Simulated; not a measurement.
Geometry relaxation of Al$_{3}$Ir$_{2}$ (part 1 of 2)

- system: Al$_{3}$Ir$_{2}$ (P1, 10 atoms in the cell)
- method: DFT PBE, scalar-relativistic, plane waves, PAW

The structure was made by a generator, so it may or may not be a known phase. The run did not end well. Figures and captions count atoms from 1; the log counts them from 0 in places.

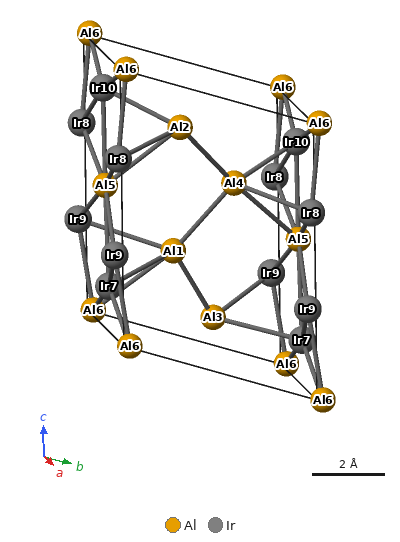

**Figure 1.** The starting structure (ball-and-stick view of the cell of the calculation, seen slightly off an axis; atoms are numbered from 1 in the order of the input). An atom can appear more than once, as a periodic image.

The input:
```yaml
crystal:
  lattice:
    - [2.169814583, -4.0232672959, -0.0038160303]
    - [-2.2534815354, -0.0509167057, -5.7637320887]
    - [6.6488548771, 4.09913056, 0.0790730953]
  atoms:
    - { symbol: Al, position: [0.3162836355, 0.3918231859, 0.3317196995] }
    - { symbol: Al, position: [0.7958905053, 0.3456765657, 0.8313883069] }
    - { symbol: Al, position: [0.2041031335, 0.6154693142, 0.1201588459] }
    - { symbol: Al, position: [0.6197458222, 0.654402132, 0.6671858134] }
    - { symbol: Al, position: [0.4977188944, 1.0085708296, 0.5177807675] }
    - { symbol: Al, position: [0.0429709293, 1.0231539489, 0.0106095756] }
    - { symbol: Ir, position: [0.5541927813, 0.010526286, 0.1607366999] }
    - { symbol: Ir, position: [0.0199775057, -0.0206869169, 0.6754930404] }
    - { symbol: Ir, position: [0.9757158738, -0.0367301482, 0.3182486982] }
    - { symbol: Ir, position: [0.4734009189, 0.0077948027, 0.8666785528] }
basis:
  ecutwfc: 420
kpoints:
  mp_grid: { grid: [6, 4, 4] }
hamiltonian:
  xc: pbe
scf:
  occupations: { method: gaussian, width: 0.2 }
  lower_state_search: "off"
output:
  forces: true
  stress: true
  eigenvalues: true
relax:
  adjacent_minimum: "off"
  f_tol: 0.025
  max_steps: 60
  cell: { stress_tol: 0.25 }
```

Run on 1 thread of Intel Xeon @ 2.50GHz (Skylake/Cascade Lake), 189 GiB of memory available, shared host.

Launched with:
```bash
dft run input.yaml --threads 1 --pin off --max-ram 2560MiB --backend cpu --events-out ev --progress --plain --runs-dir out
```

Output:
```
Engine: dft, x86_64-unknown-linux-gnu
Pseudopotentials: kind: paw
Pseudopotential: Al, paw, valence charge 3, recommended cutoff 420 eV (normal), Al.paw
Pseudopotential: Ir, paw, valence charge 17, recommended cutoff 420 eV (normal), Ir.paw
Functional definition: PBE
  parameter kappa = 0.804
  parameter beta = 0.06672455060314922
  exchange = pbe_x(kappa = kappa, mu = beta*pi^2/3)
  correlation = pbe_c(beta = beta)
Crystal: 10 atoms, lattice volume = 204.754 Å³
Basis set: ecut = 420 eV, 4007 PW (Γ), exchange–correlation on 64×90×108 points (8 copies of the dense FFT grid, shifted against one another)
Bands: 53, of which v1, the nominal top of the filled ones, is band 43 counted from 1 (42 counted from 0)
Symmetry: 1 space group operations
Space group: P1 (ITA 1), of the structure as read, at distance tolerance 5.9e-5 Å
k-points: 52 of 96 (time reversal used)
Non-local potential: Al, projectors of the file, l = 0: 2, l = 1: 2, l = 2: 1
Non-local potential: Ir, projectors of the file, l = 0: 3, l = 1: 2, l = 2: 2, l = 3: 1
PAW form: soft (Blöchl's): semilocal exchange-correlation on the pseudo side does not see the compensation charge
PAW one-centre angular grid: Al, 110 points (default); XC on 64 Gauss nodes
PAW one-centre angular grid: Ir, 590 points (default); XC on 64 Gauss nodes
Initial density: superposition of atomic densities (neutral atoms: chi_scale 0, normalization atom), corrected by the library's trained network
Initial wavefunctions: pseudopotential atomic-orbital guess
Functional: x = pbe(κ = 0.804, μ = 0.2195149727645171), c = pbe(β = 0.06672455060314922)
SCF iter   1: F=—  HF=-50965.151273 eV  |F-HF|=—  |Δ(HF+E_count)|=         —  Δρ=8.02e-3  dr2=3.70e-1  ethr=1.77e-3  ⟨swp⟩=7.4  Hψ=11108  notcnv=0
preconditioner: auto → Kerker (q_TF=auto, 2.361 Å⁻¹)  [metal: Δε(μ)=0.013 eV  Ē_g=5.570 eV  σ=0.200 eV  W_gap=0.04  n_scr=50 (ndim 8)  ℏωp=19.1 eV  f_vac=0.002  D(μ)=5.06/eV (n_scr^D=32)]
SCF iter   2: F=—  HF=-50965.118625 eV  |F-HF|=—  |Δ(HF+E_count)|=   3.26e-2  Δρ=4.47e-3  dr2=1.37e-1  ethr=4.30e-4  ⟨swp⟩=1.0  Hψ=3172  notcnv=0
SCF iter   3: F=—  HF=-50965.098834 eV  |F-HF|=—  |Δ(HF+E_count)|=   1.98e-2  Δρ=9.09e-4  dr2=3.02e-3  ethr=1.59e-4  ⟨swp⟩=2.5  Hψ=3617  notcnv=0
SCF iter   4: F=—  HF=-50965.098284 eV  |F-HF|=—  |Δ(HF+E_count)|=   5.51e-4  Δρ=4.30e-4  dr2=6.99e-4  ethr=3.52e-6  ⟨swp⟩=2.0  Hψ=4065  notcnv=0
SCF iter   5: F=—  HF=-50965.098209 eV  |F-HF|=—  |Δ(HF+E_count)|=   7.42e-5  Δρ=1.23e-4  dr2=6.93e-5  ethr=8.13e-7  ⟨swp⟩=2.3  Hψ=3846  notcnv=0
SCF iter   6: F=—  HF=-50965.098026 eV  |F-HF|=—  |Δ(HF+E_count)|=   1.83e-4  Δρ=4.29e-5  dr2=1.03e-5  ethr=8.06e-8  ⟨swp⟩=2.3  Hψ=3879  notcnv=0
SCF iter   7: F=—  HF=-50965.098030 eV  |F-HF|=—  |Δ(HF+E_count)|=   3.74e-6  Δρ=1.52e-5  dr2=9.40e-7  ethr=1.20e-8  ⟨swp⟩=2.0  Hψ=3896  notcnv=0
SCF iter   8: F=-50965.098031 eV  HF=-50965.098031 eV  |F-HF|=1.60e-10  |Δ(HF+E_count)|=   3.92e-7  Δρ=3.93e-6  dr2=6.66e-8  ethr=1.16e-10  ⟨swp⟩=10.0  Hψ=12497  notcnv=0
SCF 1 converged in 8 iterations: F = -50965.098031 eV  dr2 = 6.66e-8
  greatest PAW one-centre occupation: 1.000 electrons in one spin orbital (limit 2), on the Ir atom at site 9 (counted from 0), in its partial waves of l = 0
relax step   1: F+E_penalty+E_count = -50965.09803057 eV  Δ(F+E_penalty+E_count) = +0.000e0 eV  max|allowed force component| = 4.546e0 eV/Å  Δτ_max = 0.0000 Å  P = +2.582 GPa  Ω = 204.754 Å³  (8 SCF iters, dr2 threshold 1.00e-7 eV, accepted)
Crystal: 10 atoms, lattice volume = 199.902 Å³
Basis set: ecut = 420 eV, 3927 PW (Γ), exchange–correlation on 64×90×108 points (8 copies of the dense FFT grid, shifted against one another)
Initial density: handed on by an earlier stage of this run
Initial wavefunctions: those handed on with the density
iter 1 solved again at ethr=9.09e-4 eV; its pass at ethr=3.10e-3 eV (dr2=7.82e-1 eV) is discarded
SCF iter   1: F=—  HF=-50967.053985 eV  |F-HF|=—  |Δ(HF+E_count)|=         —  Δρ=1.72e-2  dr2=7.87e-1  ethr=9.09e-4  ⟨swp⟩=1.0  Hψ=15289  notcnv=0
preconditioner: auto → Kerker (q_TF=auto, 2.370 Å⁻¹)  [metal: Δε(μ)=0.014 eV  Ē_g=5.648 eV  σ=0.200 eV  W_gap=0.04  n_scr=48 (ndim 8)  ℏωp=19.3 eV  f_vac=0.000  D(μ)=4.38/eV (n_scr^D=28)]
SCF iter   2: F=—  HF=-50966.944855 eV  |F-HF|=—  |Δ(HF+E_count)|=   1.09e-1  Δρ=9.13e-3  dr2=2.74e-1  ethr=9.09e-4  ⟨swp⟩=1.0  Hψ=2756  notcnv=0
SCF iter   3: F=—  HF=-50966.892906 eV  |F-HF|=—  |Δ(HF+E_count)|=   5.19e-2  Δρ=1.23e-3  dr2=7.32e-3  ethr=3.19e-4  ⟨swp⟩=2.2  Hψ=3971  notcnv=0
SCF iter   4: F=—  HF=-50966.891537 eV  |F-HF|=—  |Δ(HF+E_count)|=   1.37e-3  Δρ=3.06e-4  dr2=4.75e-4  ethr=8.52e-6  ⟨swp⟩=2.6  Hψ=4263  notcnv=0
SCF iter   5: F=—  HF=-50966.891200 eV  |F-HF|=—  |Δ(HF+E_count)|=   3.38e-4  Δρ=1.13e-4  dr2=5.67e-5  ethr=5.52e-7  ⟨swp⟩=2.4  Hψ=4136  notcnv=0
SCF iter   6: F=—  HF=-50966.891205 eV  |F-HF|=—  |Δ(HF+E_count)|=   5.03e-6  Δρ=3.87e-5  dr2=8.11e-6  ethr=6.59e-8  ⟨swp⟩=2.2  Hψ=3682  notcnv=0
SCF iter   7: F=—  HF=-50966.891206 eV  |F-HF|=—  |Δ(HF+E_count)|=   1.89e-6  Δρ=1.42e-5  dr2=1.01e-6  ethr=1.16e-9  ⟨swp⟩=6.4  Hψ=12148  notcnv=0
SCF iter   8: F=-50966.891207 eV  HF=-50966.891207 eV  |F-HF|=3.06e-8  |Δ(HF+E_count)|=   1.58e-7  Δρ=4.00e-6  dr2=9.89e-8  ethr=1.16e-9  ⟨swp⟩=4.8  Hψ=9379  notcnv=0
SCF 2 converged in 8 iterations: F = -50966.891207 eV  dr2 = 9.89e-8
  greatest PAW one-centre occupation: 1.000 electrons in one spin orbital (limit 2), on the Ir atom at site 6 (counted from 0), in its partial waves of l = 0
relax step   2: F+E_penalty+E_count = -50966.89120662 eV  Δ(F+E_penalty+E_count) = -1.793e0 eV  max|allowed force component| = 9.060e-1 eV/Å  Δτ_max = 0.1949 Å  P = +0.785 GPa  Ω = 199.902 Å³  energy of the carried Pulay correction = +1.534e-3 eV  (8 SCF iters, dr2 threshold 1.00e-6 eV, accepted)
Crystal: 10 atoms, lattice volume = 201.160 Å³
Basis set: ecut = 420 eV, 3951 PW (Γ), exchange–correlation on 64×90×108 points (8 copies of the dense FFT grid, shifted against one another)
iter 1 solved again at ethr=2.83e-4 eV; its pass at ethr=3.10e-3 eV (dr2=2.43e-1 eV) is discarded
SCF iter   1: F=—  HF=-50967.118710 eV  |F-HF|=—  |Δ(HF+E_count)|=         —  Δρ=9.90e-3  dr2=2.44e-1  ethr=2.83e-4  ⟨swp⟩=1.0  Hψ=14575  notcnv=0
preconditioner: auto → Kerker (q_TF=auto, 2.368 Å⁻¹)  [metal: Δε(μ)=0.011 eV  Ē_g=5.674 eV  σ=0.200 eV  W_gap=0.03  n_scr=48 (ndim 8)  ℏωp=19.2 eV  f_vac=0.000  D(μ)=4.42/eV (n_scr^D=28)]
SCF iter   2: F=—  HF=-50967.091598 eV  |F-HF|=—  |Δ(HF+E_count)|=   2.71e-2  Δρ=5.31e-3  dr2=7.65e-2  ethr=2.83e-4  ⟨swp⟩=1.0  Hψ=2756  notcnv=0
SCF iter   3: F=—  HF=-50967.081417 eV  |F-HF|=—  |Δ(HF+E_count)|=   1.02e-2  Δρ=7.41e-4  dr2=2.37e-3  ethr=8.90e-5  ⟨swp⟩=2.0  Hψ=4180  notcnv=0
SCF iter   4: F=—  HF=-50967.081169 eV  |F-HF|=—  |Δ(HF+E_count)|=   2.48e-4  Δρ=1.84e-4  dr2=1.93e-4  ethr=2.75e-6  ⟨swp⟩=2.8  Hψ=4376  notcnv=0
SCF iter   5: F=—  HF=-50967.080974 eV  |F-HF|=—  |Δ(HF+E_count)|=   1.96e-4  Δρ=6.46e-5  dr2=2.43e-5  ethr=2.25e-7  ⟨swp⟩=2.4  Hψ=3776  notcnv=0
SCF iter   6: F=—  HF=-50967.080975 eV  |F-HF|=—  |Δ(HF+E_count)|=   1.69e-6  Δρ=2.25e-5  dr2=2.50e-6  ethr=2.82e-8  ⟨swp⟩=2.5  Hψ=3909  notcnv=0
SCF iter   7: F=-50967.080976 eV  HF=-50967.080976 eV  |F-HF|=1.75e-8  |Δ(HF+E_count)|=   5.53e-7  Δρ=7.72e-6  dr2=2.81e-7  ethr=1.16e-9  ⟨swp⟩=7.6  Hψ=11193  notcnv=0
SCF 3 converged in 7 iterations: F = -50967.080976 eV  dr2 = 2.81e-7
relax step   3: F+E_penalty+E_count = -50967.08097597 eV  Δ(F+E_penalty+E_count) = -1.898e-1 eV  max|allowed force component| = 2.030e-1 eV/Å  Δτ_max = 0.2000 Å  P = +0.988 GPa  Ω = 201.160 Å³  energy of the carried Pulay correction = +1.133e-3 eV  (7 SCF iters, dr2 threshold 1.00e-6 eV, accepted)
Crystal: 10 atoms, lattice volume = 204.122 Å³
Basis set: ecut = 420 eV, 3973 PW (Γ), exchange–correlation on 64×90×108 points (8 copies of the dense FFT grid, shifted against one another)
iter 1 solved again at ethr=1.29e-4 eV; its pass at ethr=3.10e-3 eV (dr2=1.11e-1 eV) is discarded
SCF iter   1: F=—  HF=-50967.081902 eV  |F-HF|=—  |Δ(HF+E_count)|=         —  Δρ=7.20e-3  dr2=1.11e-1  ethr=1.29e-4  ⟨swp⟩=1.0  Hψ=14338  notcnv=0
preconditioner: auto → Kerker (q_TF=auto, 2.362 Å⁻¹)  [metal: Δε(μ)=0.030 eV  Ē_g=5.571 eV  σ=0.200 eV  W_gap=0.08  n_scr=48 (ndim 8)  ℏωp=19.1 eV  f_vac=0.000  D(μ)=4.71/eV (n_scr^D=28)]
SCF iter   2: F=—  HF=-50967.064875 eV  |F-HF|=—  |Δ(HF+E_count)|=   1.70e-2  Δρ=3.91e-3  dr2=3.57e-2  ethr=1.29e-4  ⟨swp⟩=1.0  Hψ=2756  notcnv=0
SCF iter   3: F=—  HF=-50967.058052 eV  |F-HF|=—  |Δ(HF+E_count)|=   6.82e-3  Δρ=5.48e-4  dr2=1.00e-3  ethr=4.16e-5  ⟨swp⟩=2.6  Hψ=4795  notcnv=0
SCF iter   4: F=—  HF=-50967.057907 eV  |F-HF|=—  |Δ(HF+E_count)|=   1.44e-4  Δρ=1.14e-4  dr2=5.12e-5  ethr=1.16e-6  ⟨swp⟩=2.2  Hψ=3735  notcnv=0
SCF iter   5: F=—  HF=-50967.057741 eV  |F-HF|=—  |Δ(HF+E_count)|=   1.66e-4  Δρ=3.84e-5  dr2=8.06e-6  ethr=5.95e-8  ⟨swp⟩=2.1  Hψ=3970  notcnv=0
SCF iter   6: F=-50967.057742 eV  HF=-50967.057742 eV  |F-HF|=6.99e-8  |Δ(HF+E_count)|=   8.99e-7  Δρ=1.29e-5  dr2=9.18e-7  ethr=1.16e-9  ⟨swp⟩=6.0  Hψ=12007  notcnv=0
SCF 4 converged in 6 iterations: F = -50967.057742 eV  dr2 = 9.18e-7
relax step   4: F+E_penalty+E_count = -50967.05774173 eV  Δ(F+E_penalty+E_count) = +2.323e-2 eV  max|allowed force component| = 2.709e-1 eV/Å  Δτ_max = 0.0907 Å  P = -1.180 GPa  Ω = 204.122 Å³  energy of the carried Pulay correction = +1.977e-4 eV  (6 SCF iters, dr2 threshold 1.00e-6 eV, rejected (line search))
Crystal: 10 atoms, lattice volume = 202.818 Å³
Basis set: ecut = 420 eV, 3967 PW (Γ), exchange–correlation on 64×90×108 points (8 copies of the dense FFT grid, shifted against one another)
iter 1 solved again at ethr=8.54e-5 eV; its pass at ethr=3.10e-3 eV (dr2=7.35e-2 eV) is discarded
```

Time and hardware: the PBE cell relaxation behind this (10 atoms in its input) was stopped at its time limit after 9.2 min of wall time on one thread of Intel Xeon at 2.5 GHz (Skylake/Cascade Lake). The machine was shared, so the time is rough. The program was a development build.
